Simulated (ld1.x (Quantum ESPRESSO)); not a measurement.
# A TM potential for Lu, from input to tests

Aim: build the potential from the settings below, then test how well it stands in for the atom: other configurations, scattering, ghost states and the plane-wave cutoff that it needs.

Program: ld1.x (Quantum ESPRESSO) 7.5. Reference atom: PBEsol, scalar-relativistic, spherical and spin-unpolarised. All values are calculated.

### Step 1. Settings

The settings as typed:

| Quantity | Value |
| --- | --- |
| element | lutetium (Lu, Z = 71) |
| type | norm-conserving Troullier–Martins (Kleinman–Bylander form) |
| frozen core | [Kr] 4d10 |
| valence charge | 25 |
| reference configuration | 4f14 5s2 5p6 5d1 6s2 6p0 |
| partial waves | 5p (bound): rc 1.25 bohr; 5d (bound): rc 1.80 bohr; 4f (bound): rc 1.00 bohr; 5s (bound): rc 1.50 bohr |
| occupied shells without a wave | 6s |
| local potential | the s channel |
| core correction | not asked for |

The nodes and maxima of the atom's own shells, from an earlier all-electron run, set the scale for the radii.

All-electron outer shells of the reference configuration (PBEsol, scalar-relativistic, ld1.x):

```
shell  level (eV)  outermost node (bohr)  outermost maximum (bohr)
   4p     -357.81                   0.25                      0.47
   4d     -191.76                   0.23                      0.48
   5s      -61.09                   0.57                      1.04
   5p      -31.68                   0.61                      1.19
   4f       -9.65                      –                      0.47
   6s       -4.67                   1.41                      3.04
   5d       -1.77                   0.68                      1.84
   6p       -1.32                   1.73                      4.26
```

### Step 2. Generation

File Lu.in:

```
 &input
   title='Lu', zed=71., rel=1, dft='PBESOL', iswitch=3,
   config='[Xe] 4f14 5d1 6s2 6p0',
   nld=4, rlderiv=1.95, eminld=-6.0, emaxld=5.0, deld=0.02
 /
 &inputp
   pseudotype=2, tm=.true., lloc=0,
   nlcc=.false.,
   file_pseudopw='Lu.UPF', file_wfcaegen='ae.wfc', file_wfcncgen='nc.wfc', file_beta='beta', file_chi='chi'
 /
4
5P  2  1   6.00   0.00  1.25  1.25  0.0
5D  3  2   1.00   0.00  1.80  1.80  0.0
4F  4  3  14.00   0.00  1.00  1.00  0.0
5S  1  0   2.00   0.00  1.50  1.50  0.0
 &test
   configts(1)='4f14 5s2 5p6 5d1 6s2 6p0'
 /
```

Launch:

```console
ld1.x < Lu.in > Lu.out
```

What the program wrote to Lu.out (without the banner and most projector matrices):

```text
     Program LD1 v.7.5
     --------------------------- All-electron run ----------------------------

     Lu
     scalar relativistic calculation

     atomic number is 71.00
     dft =PBESOL   lsd =0 sic =0 latt =0  beta=0.20 tr2=1.0E-14
     Exchange-correlation= PBESOL
                           (   1   4  10   8   0   0   0)
     mesh =1271 r(mesh) = 100.71756 a.u. xmin = -7.00 dx = 0.01250
     1 Ry =  13.60569312 eV, c = 137.03599908

     n l     nl                  e(Ry)          e(Ha)          e(eV)
     1 0     1S 1( 2.00)     -4646.7559     -2323.3779    -63222.3348
     2 0     2S 1( 2.00)      -791.0084      -395.5042    -10762.2176
     2 1     2P 1( 6.00)      -695.9169      -347.9585     -9468.4322
     3 0     3S 1( 2.00)      -179.2431       -89.6216     -2438.7273
     3 1     3P 1( 6.00)      -150.7136       -75.3568     -2050.5628
     4 0     4S 1( 2.00)       -35.6600       -17.8300      -485.1794
     4 1     4P 1( 6.00)       -26.2987       -13.1493      -357.8118
     3 2     3D 1(10.00)      -116.4633       -58.2317     -1584.5642
     5 0     5S 1( 2.00)        -4.4897        -2.2448       -61.0853
     5 1     5P 1( 6.00)        -2.3283        -1.1642       -31.6787
     4 2     4D 1(10.00)       -14.0943        -7.0472      -191.7629
     4 3     4F 1(14.00)        -0.7094        -0.3547        -9.6518
     5 2     5D 1( 1.00)        -0.1299        -0.0650        -1.7675
     6 0     6S 1( 2.00)        -0.3436        -0.1718        -4.6756
     6 1     6P 1( 0.00)        -0.0970        -0.0485        -1.3193

     final scf error:  1.9E-15 reached in  34 iterations

     Etot =  -29117.769752 Ry,  -14558.884876 Ha, -396167.439666 eV

     Ekin =   31818.618912 Ry,   15909.309456 Ha,  432914.364518 eV
     Encl =  -71767.991384 Ry,  -35883.995692 Ha, -976453.266828 eV
     Eh   =   11422.952952 Ry,    5711.476476 Ha,  155417.192423 eV
     Exc  =    -591.350232 Ry,    -295.675116 Ha,   -8045.729779 eV

     normalization and overlap integrals

     s(1S/1S) =  1.000000  <r> =   0.0193  <r2> =    0.0005  r(max) =   0.0121
     s(2S/2S) =  1.000000  <r> =   0.0818  <r2> =    0.0079  r(max) =   0.0689
     s(2P/2P) =  1.000000  <r> =   0.0729  <r2> =    0.0065  r(max) =   0.0564
     s(3S/3S) =  1.000000  <r> =   0.2127  <r2> =    0.0517  r(max) =   0.1969
     s(3P/3P) =  1.000000  <r> =   0.2124  <r2> =    0.0523  r(max) =   0.1920
     s(4S/4S) =  1.000000  <r> =   0.4780  <r2> =    0.2581  r(max) =   0.4437
     s(4P/4P) =  1.000000  <r> =   0.5080  <r2> =    0.2937  r(max) =   0.4664
     s(3D/3D) =  1.000000  <r> =   0.1925  <r2> =    0.0435  r(max) =   0.1572
     s(5S/5S) =  1.000000  <r> =   1.1709  <r2> =    1.5449  r(max) =   1.0380
     s(5P/5P) =  1.000000  <r> =   1.3946  <r2> =    2.2185  r(max) =   1.1910
     s(4D/4D) =  1.000000  <r> =   0.5477  <r2> =    0.3483  r(max) =   0.4782
     s(4F/4F) =  1.000000  <r> =   0.7247  <r2> =    0.7013  r(max) =   0.4664
     s(5D/5D) =  1.000000  <r> =   2.9076  <r2> =   10.8458  r(max) =   1.8447
     s(6S/6S) =  1.000000  <r> =   3.6304  <r2> =   15.0329  r(max) =   3.0414
     s(6P/6P) =  1.000000  <r> =   5.3330  <r2> =   33.1609  r(max) =   4.2623

     ------------------------ End of All-electron run ------------------------

     --------------------- Generating NC pseudopotential ---------------------

      Generating local pot.: lloc=0, matching radius rcloc =   1.5000

      Wfc   5P  rcut= 1.237  Using Troullier-Martins method

      Wfc   5D  rcut= 1.799  Using Troullier-Martins method

      Wfc   4F  rcut= 1.012  Using Troullier-Martins method

     ------------------- End of pseudopotential generation -------------------

     [... the all-electron block is printed once more ...]


     Computing logarithmic derivative in   1.95148

       Warning: n=4, l=3 expected 0 nodes, found 1
       Setting wfc to zero for this iteration
       (This warning will only be printed once per wavefunction)

     Computing logarithmic derivative in   1.95148
     Computing the partial wave expansion
       no projector for channel:   0
     R is outside the sphere for l=    1 j= 0.00
     R is outside the sphere for l=    2 j= 0.00
     R is outside the sphere for l=    3 j= 0.00

     ---------------------- Testing the pseudopotential ----------------------

     Lu
     scalar relativistic calculation

     atomic number is 71.00   valence charge is 25.00
     dft =PBESOL   lsd =0 sic =0 latt =0  beta=0.20 tr2=1.0E-14
     mesh =1271 r(mesh) = 100.71756 xmin = -7.00 dx = 0.01250

     n l     nl             e AE (Ry)        e PS (Ry)    De AE-PS (Ry)
     4 3     4F   1(14.00)       -0.70939       -0.70937       -0.00002
     1 0     5S   1( 2.00)       -4.48969       -4.48970        0.00001
     2 1     5P   1( 6.00)       -2.32834       -2.32837        0.00003
     3 2     5D   1( 1.00)       -0.12991       -0.12990       -0.00001
     2 0     6S   1( 2.00)       -0.34365       -0.36234        0.01870  !
     3 1     6P   1( 0.00)       -0.09697       -0.09764        0.00067

     eps = 5.2E-15  iter = 84

     Etot =  -29117.769752 Ry,  -14558.884876 Ha, -396167.439666 eV
     Etotps =  -535.457765 Ry,    -267.728883 Ha,   -7285.274035 eV

     Ekin =     643.787203 Ry,     321.893601 Ha,    8759.171116 eV
     Encl =   -1078.687704 Ry,    -539.343852 Ha,  -14676.293876 eV
     Ehrt =     516.155839 Ry,     258.077919 Ha,    7022.657944 eV
     Ecxc =     -46.323228 Ry,     -23.161614 Ha,    -630.259622 eV
     Epseu=    -570.389875 Ry,    -285.194937 Ha,   -7760.549596 eV

     ---------------------- End of pseudopotential test ----------------------
```

Wall time 3.7 s (1 thread of Neoverse-V2, shared host). (Generation and the later configuration tests together.)

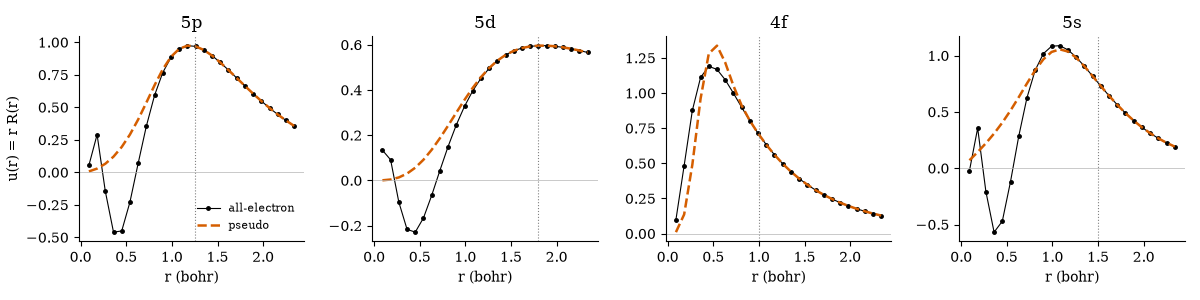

Bound waves of the atom and their pseudo partners (5p, 5d, 4f, 5s), with the matching radii dotted. The curves join 26 sampled radii, too few to resolve the innermost nodes.

(Continued in part 2 of 2.)
